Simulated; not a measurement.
## Electronic structure of F$_{3}$GeH$_{2}$N···H$_{2}$O in real space

Input file:

```
crystal:
  periodic: [false, false, false]
  atoms:
    - { symbol: Ge, position_ang: [0.0, 0.0, 0.0] }
    - { symbol: O, position_ang: [0.0, 0.0, 2.12] }
    - { symbol: H, position_ang: [-0.9095, -0.2814, 2.4571] }
    - { symbol: F, position_ang: [1.5842, 0.0, -0.5594] }
    - { symbol: F, position_ang: [-0.7913, 1.3709, -0.5594] }
    - { symbol: F, position_ang: [-0.7913, -1.3709, -0.5594] }
    - { symbol: "N", position_ang: [1.1535, -1.7516, 0.6969] }
    - { symbol: H, position_ang: [0.7143, -2.7162, 0.68] }
    - { symbol: H, position_ang: [2.1458, -1.6271, 1.048] }
    - { symbol: H, position_ang: [0.7071, -1.0738, 1.7912] }
basis:
  gaussian: { orbitals: def2-SVP }
hamiltonian:
  xc: pbe0
  dispersion: d4
relax:
  f_tol: 0.15
  max_steps: 25
  restrain:
    - { distance: [0, 6], at: 1.91, k: 30.0 }
    - { distance: [9, 1], at: 1.01, k: 30.0 }
    - { distance: [0, 1], at: 2.97, k: 30.0 }
    - { distance: [9, 6], at: 2.26, k: 30.0 }
output:
  orbitals: {}
```

Launched as:

```sh
dft run input.yaml --threads 4 --pin off --max-ram 5120MiB --backend cpu --events-out ev --progress --plain --runs-dir out
```

The fields are those of the run's last geometry, not of the input's.

Not at a stationary point (largest force 1.5 eV/Å).

Method: RKS PBE0-D4/def2-SVP.

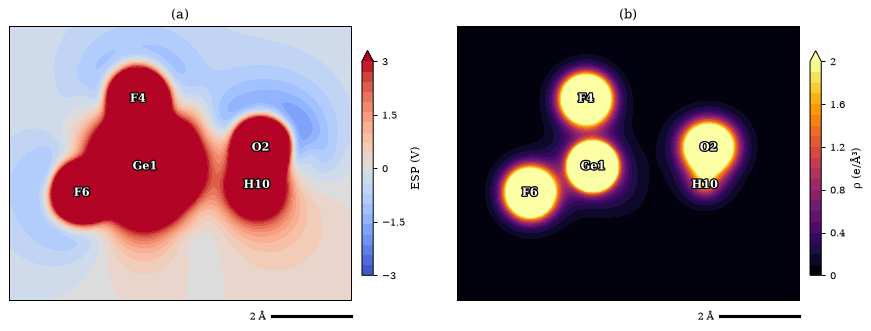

Figure 1. (a) electrostatic potential; (b) total electron density on the plane of atoms F4, Ge1 and F6.

Question: Describe what can be read from this map.

Answer: Atoms in the plane: Ge, O, F and H.
Ge1···O2 (2.96 Å): the density falls to about 0.09 e/Å³ on the way.
Ge–F (1.71 Å): ρ is about 0.98 e/Å³ halfway.
O–H (0.98 Å): ρ at the midpoint is about 3.5 e/Å³.
Outside the dense part of the complex the potential is most negative (−1.8 V) near O2.

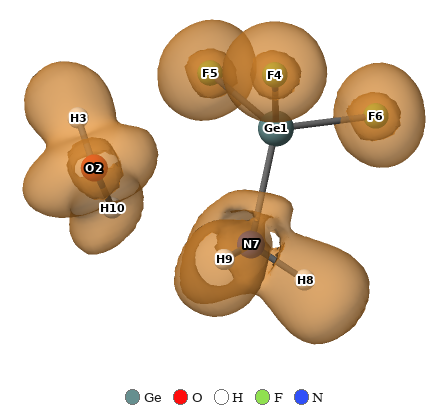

Figure 2. Isosurface of the electron localisation function at 0.75 (orange), seen at a tilt. Only the valence region is drawn (cores and ρ < 0.01 e/Å³ removed).

Question: Identify the bonds, lone pairs and shells in this picture.

Answer: The surface consists of three regions wrapped around F (the valence shell of each), one joined region spread over several atoms (H, N), in which their bonds and any lone pairs are merged and one joined region spread over several atoms (H, O), in which their bonds and any lone pairs are merged. Along the contacts the grid gives the following. Ge1···O2 (2.96 Å): the ELF dips to about 0.05 between them. Ge–F (1.71 Å): the ELF peaks at about 0.80 in the valence shell of F, 0.5 Å from its nucleus, and is about 0.25 at the midpoint.

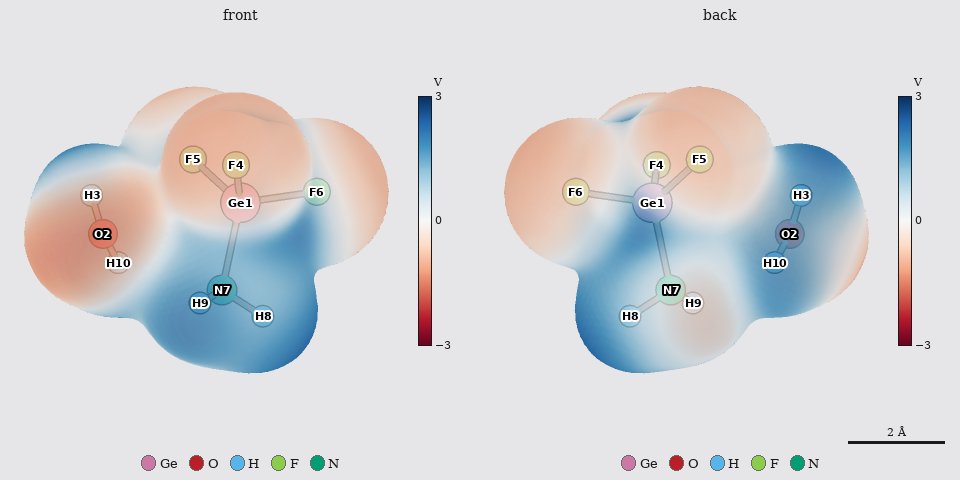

Figure 3. The electrostatic potential painted on the density surface at 0.002 e/bohr³, seen from the front and from behind; red is negative and blue positive.

Question: Describe the electrostatic potential map.

Answer: The most negative region (about −1.4 V) lies over O2, the most positive (about +2.3 V) over H3 and H8. O2 is a likely acceptor of a hydrogen bond.

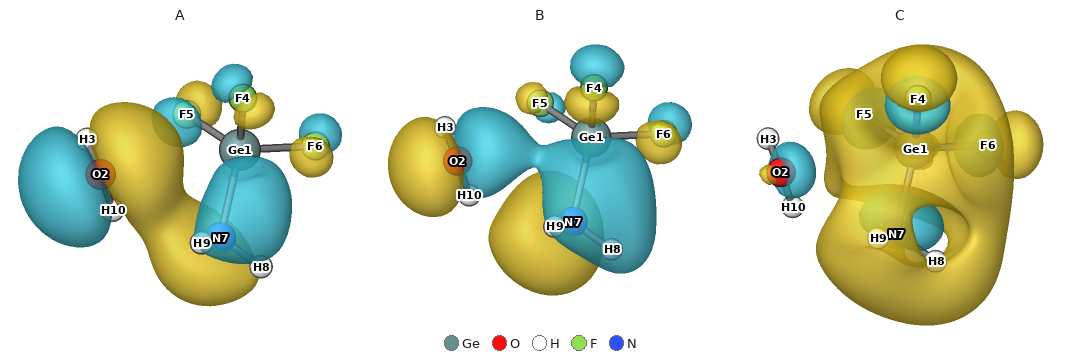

Figure 4. Three frontier orbitals at ±0.06 Å⁻³ᐟ² (yellow and cyan are the two phases), in no order.

Question: Order the three orbitals by energy and name them.

Answer: A is the HOMO−1 (−9.14 eV). It lies mainly on O2 (about 65 %) and N7 (about 20 %). B is the HOMO (−8.83 eV). It lies mainly on N7 (about 55 %), O2 (about 20 %) and Ge1 (about 5 %). C is the LUMO (−0.63 eV). By Hirshfeld shares it lies mainly on Ge1 (about 40 %), N7 (about 15 %), F4 (about 10 %), F5 (about 10 %) and F6 (about 10 %).

Question: What is the HOMO–LUMO gap?

Answer: 8.20 eV between the orbital energies.

The PBE0-D4/def2-SVP relaxation behind this (10 atoms in its input) took 45 s of wall time on 4 threads of Arm Neoverse V1, with a peak memory of 0.33 GiB. The host was shared, so the time is rough. The program was a development build.
